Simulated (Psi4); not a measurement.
# BLYP/cc-pVDZ run of C3H10Si (trimethylsilane)

What is the energy change on altering one bond length of C3H10Si (trimethylsilane) at BLYP/cc-pVDZ? 

The results are computed with Psi4 1.11.

4 further runs of the same task are left out: 4 that didn't finish.

## Step 1: The molecule

The species is C3H10Si (14 atoms), meant as a singlet with charge 0. SMILES: `C[SiH](C)C`. The coordinates come from a PBE0-D4/def2-TZVP relaxation.

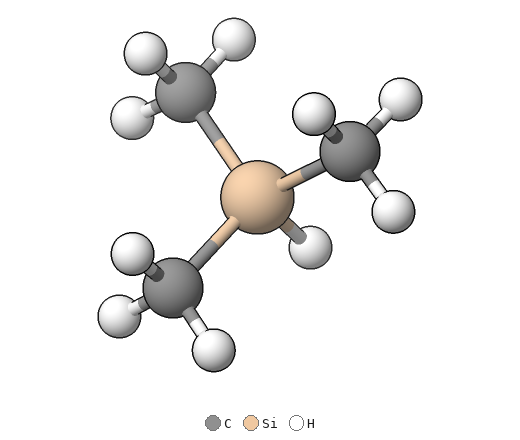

The structure, seen from a chosen angle (carbon grey, silicon light orange, hydrogen white).

## Step 2: Energy and forces at BLYP/cc-pVDZ

Input file run.py:

```python
import numpy as np
from ase.calculators.psi4 import Psi4
from ase import Atoms

a = Atoms(['C', 'Si', 'C', 'C', 'H', 'H', 'H', 'H', 'H', 'H', 'H', 'H', 'H', 'H'], positions=[
    [-0.956800, 1.082600, -1.038400],
    [-0.338800, -0.014600, 0.348900],
    [1.239400, 0.684100, 1.077800],
    [-0.051300, -1.756700, -0.277600],
    [-1.888100, 0.697200, -1.460900],
    [-1.145900, 2.098700, -0.683100],
    [-0.221600, 1.141300, -1.845900],
    [-1.379500, -0.059300, 1.420400],
    [2.029000, 0.733500, 0.322800],
    [1.601800, 0.063500, 1.901200],
    [1.081800, 1.694100, 1.464300],
    [-0.968800, -2.184000, -0.689800],
    [0.706900, -1.767300, -1.065700],
    [0.291900, -2.413100, 0.526000],
])
calc = Psi4(atoms=a, method='blyp', basis='cc-pVDZ', memory='1600MB', num_threads=1, charge=0, multiplicity=1, label='psi4-calc')
calc.psi4.set_options({'puream': True, 'e_convergence': 1e-09, 'd_convergence': 1e-08, 'scf_type': 'pk', 'dft_radial_points': 99, 'dft_spherical_points': 590})
a.calc = calc

forces = a.get_forces()
print(f'energy: {a.get_potential_energy():.6f} eV')
print('forces / eV A^-1')
print(np.round(forces, 5))
```

Launch:

```console
$ python run.py
```

psi4-calc.dat:

```text
gradient() will perform analytic gradient computation.

   => Loading Basis Set <=

    Name: CC-PVDZ
    Role: ORBITAL
    Keyword: BASIS

         ---------------------------------------------------------
                                   SCF
                              RKS Reference
                        1 Threads,   1525 MiB Core
         ---------------------------------------------------------

  ==> Geometry <==

    Molecular point group: c1
    Full point group: C1

    Geometry (in Angstrom), charge = 0, multiplicity = 1:

       Center              X                  Y                   Z               Mass
    ------------   -----------------  -----------------  -----------------  -----------------
         C           -0.867749621635     1.086432644041    -1.130104371323    12.000000000000
         SI          -0.249749621635    -0.010767355959     0.257195628677    27.976926534650
         C            1.328450378365     0.687932644041     0.986095628677    12.000000000000
         C            0.037750378365    -1.752867355959    -0.369304371323    12.000000000000
         H           -1.799049621635     0.701032644041    -1.552604371323     1.007825032230
         H           -1.056849621635     2.102532644041    -0.774804371323     1.007825032230
         H           -0.132549621635     1.145132644041    -1.937604371323     1.007825032230
         H           -1.290449621635    -0.055467355959     1.328695628677     1.007825032230
         H            2.118050378365     0.737332644041     0.231095628677     1.007825032230
         H            1.690850378365     0.067332644041     1.809495628677     1.007825032230
         H            1.170850378365     1.697932644041     1.372595628677     1.007825032230
         H           -0.879749621635    -2.180167355959    -0.781504371323     1.007825032230
         H            0.795950378365    -1.763467355959    -1.157404371323     1.007825032230
         H            0.380950378365    -2.409267355959     0.434295628677     1.007825032230

  Running in c1 symmetry.

  Rotational constants: A =      0.17776  B =      0.17776  C =      0.10499 [cm^-1]
  Rotational constants: A =   5328.98447  B =   5328.96728  C =   3147.46440 [MHz]
  Nuclear repulsion =  175.332631854346999

  Charge       = 0
  Multiplicity = 1
  Electrons    = 42
  Nalpha       = 21
  Nbeta        = 21

  ==> Algorithm <==

  SCF Algorithm Type is PK.
  DIIS enabled.
  MOM disabled.
  Fractional occupation disabled.
  Guess Type is SAD.
  Energy threshold   = 1.00e-09
  Density threshold  = 1.00e-08
  Integral threshold = 1.00e-12

  ==> Primary Basis <==

  Basis Set: CC-PVDZ
    Blend: CC-PVDZ
    Number of shells: 56
    Number of basis functions: 110
    Number of Cartesian functions: 114
    Spherical Harmonics?: true
    Max angular momentum: 2

  ==> DFT Potential <==

   => LibXC <=

    Version 7.1.2

   => Composite Functional: BLYP <=

    BLYP GGA Exchange-Correlation Functional

    Deriv               =              1
    GGA                 =           TRUE
    Meta                =          FALSE

    Exchange Hybrid     =          FALSE
    MP2 Hybrid          =          FALSE

   => Exchange Functionals <=

    1.0000     XC_GGA_X_B88

   => Correlation Functionals <=

    1.0000     XC_GGA_C_LYP

   => LibXC Density Thresholds  <==

    XC_GGA_C_LYP:  1.00E-14
    XC_GGA_X_B88:  1.00E-15

   => Molecular Quadrature <=

    Radial Scheme          =       TREUTLER
    Pruning Scheme         =           NONE
    Nuclear Scheme         =       TREUTLER

    Blocking Scheme        =         OCTREE
    BS radius alpha        =              1
    Pruning alpha          =              1
    Radial Points          =             99
    Spherical Points       =            590
    Total Points           =         767289
    Total Blocks           =           5341
    Max Points             =            256
    Max Functions          =            110
    Weights Tolerance      =       1.00E-15

  ==> Integral Setup <==

  Using in-core PK algorithm.
   Calculation information:
      Number of atoms:                  14
      Number of AO shells:              56
      Number of primitives:            166
      Number of atomic orbitals:       114
      Number of basis functions:       110

      Integral cutoff                 1.00e-12
      Number of threads:                 1

  Performing in-core PK
  Using 37277130 doubles for integral storage.
  We computed 1242298 shell quartets total.
  Whereas there are 1274406 unique shell quartets.

  ==> DiskJK: Disk-Based J/K Matrices <==

    J tasked:                  Yes
    K tasked:                   No
    wK tasked:                  No
    Memory [MiB]:             1117
    Schwarz Cutoff:          1E-12

  Cached 1.3% of DFT collocation blocks in 0.028 [GiB].

  Minimum eigenvalue in the overlap matrix is 4.2435669283E-03.
  Reciprocal condition number of the overlap matrix is 7.7556368135E-04.
    Using symmetric orthogonalization.

  ==> Pre-Iterations <==

  SCF Guess: Superposition of Atomic Densities via on-the-fly atomic UHF (no occupation information).

   -------------------------
    Irrep   Nso     Nmo
   -------------------------
     A        110     110
   -------------------------
    Total     110     110
   -------------------------

  ==> Iterations <==

                        Total Energy        Delta E     RMS |[F,P]|

   @RKS iter SAD:  -409.01756398614589   -4.09018e+02   0.00000e+00
   @RKS iter   1:  -408.87266169734261    1.44902e-01   1.16019e-02 ADIIS/DIIS
   @RKS iter   2:  -407.72995231397431    1.14271e+00   1.57539e-02 ADIIS/DIIS
   @RKS iter   3:  -409.73359404960439   -2.00364e+00   1.03293e-03 ADIIS/DIIS
   @RKS iter   4:  -409.74061669272885   -7.02264e-03   6.07437e-04 ADIIS/DIIS
   @RKS iter   5:  -409.74374950260955   -3.13281e-03   4.60990e-05 DIIS
   @RKS iter   6:  -409.74376337888435   -1.38763e-05   2.03919e-05 DIIS
   @RKS iter   7:  -409.74376721050822   -3.83162e-06   5.01566e-06 DIIS
   @RKS iter   8:  -409.74376741216639   -2.01658e-07   5.04812e-07 DIIS
   @RKS iter   9:  -409.74376741460958   -2.44319e-09   9.19618e-08 DIIS
   @RKS iter  10:  -409.74376741465039   -4.08136e-11   6.51799e-08 DIIS
   @RKS iter  11:  -409.74376741467808   -2.76827e-11   5.07797e-09 DIIS
  Energy and wave function converged.

  ==> Post-Iterations <==

   Electrons on quadrature grid:
      Ntotal   =   41.9999957031 ; deviation = -4.297e-06

    Orbital Energies [Eh]
    ---------------------

    Doubly Occupied:

       1A    -65.471689     2A     -9.897795     3A     -9.897787
       4A     -9.897782     5A     -5.039106     6A     -3.458293
       7A     -3.457895     8A     -3.457895     9A     -0.636648
      10A     -0.603115    11A     -0.603104    12A     -0.416512
      13A     -0.364282    14A     -0.354177    15A     -0.354163
      16A     -0.338030    17A     -0.338016    18A     -0.328804
      19A     -0.259990    20A     -0.255732    21A     -0.255715

    Virtual:

      22A      0.034115    23A      0.057748    24A      0.057753
      25A      0.078025    26A      0.097232    27A      0.097238
      28A      0.109358    29A      0.120943    30A      0.120973
      31A      0.133155    32A      0.133196    33A      0.141272
      34A      0.143882    35A      0.299553    36A      0.299565
      37A      0.305031    38A      0.343031    39A      0.343040
      40A      0.392419    41A      0.464002    42A      0.467224
      43A      0.467244    44A      0.508587    45A      0.508604
      46A      0.517678    47A      0.526289    48A      0.533264
      49A      0.533315    50A      0.586533    51A      0.600328
      52A      0.610050    53A      0.610054    54A      0.634156
      55A      0.634179    56A      0.646562    57A      0.680189
      58A      0.698598    59A      0.698607    60A      0.804295
      61A      0.804309    62A      0.843782    63A      0.930931
      64A      0.970739    65A      0.970767    66A      1.108624
      67A      1.108646    68A      1.136638    69A      1.136693
      70A      1.163016    71A      1.240660    72A      1.375148
      73A      1.375158    74A      1.375415    75A      1.453561
      76A      1.453590    77A      1.537668    78A      1.550755
      79A      1.550760    80A      1.601154    81A      1.601160
      82A      1.607647    83A      1.619287    84A      1.633518
      85A      1.633570    86A      1.646601    87A      1.659378
      88A      1.681146    89A      1.681182    90A      1.828970
      91A      1.829032    92A      1.900984    93A      1.934833
      94A      1.934871    95A      1.946418    96A      2.061885
      97A      2.061896    98A      2.094053    99A      2.124804
     100A      2.124846   101A      2.170168   102A      2.346396
     103A      2.360372   104A      2.360410   105A      2.389206
     106A      2.391151   107A      2.391210   108A      2.400408
     109A      2.450383   110A      2.450415

    Final Occupation by Irrep:
              A
    DOCC [    21 ]
    NA   [    21 ]
    NB   [    21 ]

  @RKS Final Energy:  -409.74376741467808

   => Energetics <=

    Nuclear Repulsion Energy =            175.3326318543469995
    One-Electron Energy =                -909.5201226647973272
    Two-Electron Energy =                 365.3137543874087783
    DFT Exchange-Correlation Energy =     -40.8700309916365754
    Empirical Dispersion Energy =           0.0000000000000000
    VV10 Nonlocal Energy =                  0.0000000000000000
    Total Energy =                       -409.7437674146780751

Computation Completed

Properties will be evaluated at   0.000000,   0.000000,   0.000000 [a0]

Properties computed using the SCF density matrix

 Multipole Moments:

 ------------------------------------------------------------------------------------
     Multipole            Electronic (a.u.)      Nuclear  (a.u.)        Total (a.u.)
 ------------------------------------------------------------------------------------

 L = 1.  Multiply by 2.5417464519 to convert [e a0] to [Debye]
 Dipole X            :         -0.7568719            0.9301532            0.1732813
 Dipole Y            :         -0.0327009            0.0400075            0.0073066
 Dipole Z            :          0.7796172           -0.9578712           -0.1782540
 Magnitude           :                                                    0.2487052

 ------------------------------------------------------------------------------------

	total time  =         65 seconds =       1.08 minutes

         ------------------------------------------------------------
                                   SCF GRAD
         ------------------------------------------------------------

  ==> Geometry <==

    Molecular point group: c1
    Full point group: C1

    Geometry (in Angstrom), charge = 0, multiplicity = 1:

       Center              X                  Y                   Z               Mass
    ------------   -----------------  -----------------  -----------------  -----------------
         C           -0.867749621635     1.086432644041    -1.130104371323    12.000000000000
         SI          -0.249749621635    -0.010767355959     0.257195628677    27.976926534650
         C            1.328450378365     0.687932644041     0.986095628677    12.000000000000
         C            0.037750378365    -1.752867355959    -0.369304371323    12.000000000000
         H           -1.799049621635     0.701032644041    -1.552604371323     1.007825032230
         H           -1.056849621635     2.102532644041    -0.774804371323     1.007825032230
         H           -0.132549621635     1.145132644041    -1.937604371323     1.007825032230
         H           -1.290449621635    -0.055467355959     1.328695628677     1.007825032230
         H            2.118050378365     0.737332644041     0.231095628677     1.007825032230
         H            1.690850378365     0.067332644041     1.809495628677     1.007825032230
         H            1.170850378365     1.697932644041     1.372595628677     1.007825032230
         H           -0.879749621635    -2.180167355959    -0.781504371323     1.007825032230
         H            0.795950378365    -1.763467355959    -1.157404371323     1.007825032230
         H            0.380950378365    -2.409267355959     0.434295628677     1.007825032230

  Nuclear repulsion =  175.332631854346999

  ==> Basis Set <==

  Basis Set: CC-PVDZ
    Blend: CC-PVDZ
    Number of shells: 56
    Number of basis functions: 110
    Number of Cartesian functions: 114
    Spherical Harmonics?: true
    Max angular momentum: 2

  ==> DirectJKGrad: Integral-Direct SCF Gradients <==

    Gradient:                    1
    J tasked:                  Yes
    K tasked:                   No
    wK tasked:                  No
    Integrals threads:           1
    Schwarz Cutoff:          1E-12

  ==> DFT Potential <==

   => LibXC <=

    Version 7.1.2

   => Composite Functional: BLYP <=

    BLYP GGA Exchange-Correlation Functional

    Deriv               =              1
    GGA                 =           TRUE
    Meta                =          FALSE

    Exchange Hybrid     =          FALSE
    MP2 Hybrid          =          FALSE

   => Exchange Functionals <=

    1.0000     XC_GGA_X_B88

   => Correlation Functionals <=

    1.0000     XC_GGA_C_LYP

   => LibXC Density Thresholds  <==

    XC_GGA_C_LYP:  1.00E-14
    XC_GGA_X_B88:  1.00E-15

   => Molecular Quadrature <=

    Radial Scheme          =       TREUTLER
    Pruning Scheme         =           NONE
    Nuclear Scheme         =       TREUTLER

    Blocking Scheme        =         OCTREE
    BS radius alpha        =              1
    Pruning alpha          =              1
    Radial Points          =             99
    Spherical Points       =            590
    Total Points           =         767289
    Total Blocks           =           5341
    Max Points             =            256
    Max Functions          =            110
    Weights Tolerance      =       1.00E-15

  -Total Gradient:
     Atom            X                  Y                   Z
    ------   -----------------  -----------------  -----------------
       1        0.000158191378    -0.000069144379    -0.000056476698
       2        0.003663054584     0.000130395307    -0.003738240646
       3        0.000038929516     0.000009701908    -0.000206530513
       4        0.000059487884     0.000119088071    -0.000096169897
       5        0.009468958839     0.003530647676     0.004526535365
       6        0.002088018034    -0.010363902049    -0.003185607450
       7       -0.007104601195    -0.000865114167     0.008323014660
       8        0.004528717522     0.000195507313    -0.004669170317
       9       -0.008213549563    -0.000674288469     0.007287965255
      10       -0.003979347987     0.005949511233    -0.008407946021
      11        0.001173757350    -0.010231338581    -0.004089728068
      12        0.009094088761     0.004730908308     0.004223264679
      13       -0.007543201912     0.000548528208     0.007932370166
      14       -0.003431658107     0.006991340413    -0.007845333133

	total time  =         34 seconds =       0.57 minutes
```

Standard output:

```text
energy: -11149.695826 eV
forces / eV A^-1
[[-8.1300e-03  3.5600e-03  2.9000e-03]
 [-1.8836e-01 -6.7100e-03  1.9223e-01]
 [-2.0000e-03 -5.0000e-04  1.0620e-02]
 [-3.0600e-03 -6.1200e-03  4.9500e-03]
 [-4.8691e-01 -1.8155e-01 -2.3276e-01]
 [-1.0737e-01  5.3293e-01  1.6381e-01]
 [ 3.6533e-01  4.4490e-02 -4.2799e-01]
 [-2.3288e-01 -1.0050e-02  2.4010e-01]
 [ 4.2236e-01  3.4670e-02 -3.7476e-01]
 [ 2.0463e-01 -3.0594e-01  4.3235e-01]
 [-6.0360e-02  5.2612e-01  2.1030e-01]
 [-4.6764e-01 -2.4327e-01 -2.1717e-01]
 [ 3.8789e-01 -2.8210e-02 -4.0790e-01]
 [ 1.7646e-01 -3.5951e-01  4.0342e-01]]
```

Wall time 1.7 min (1 thread of Intel Xeon Platinum 8259CL at 2.50GHz (Skylake/Cascade Lake), shared host); peak memory 0.71 GiB.

(Part 1 of 2 ends here.)
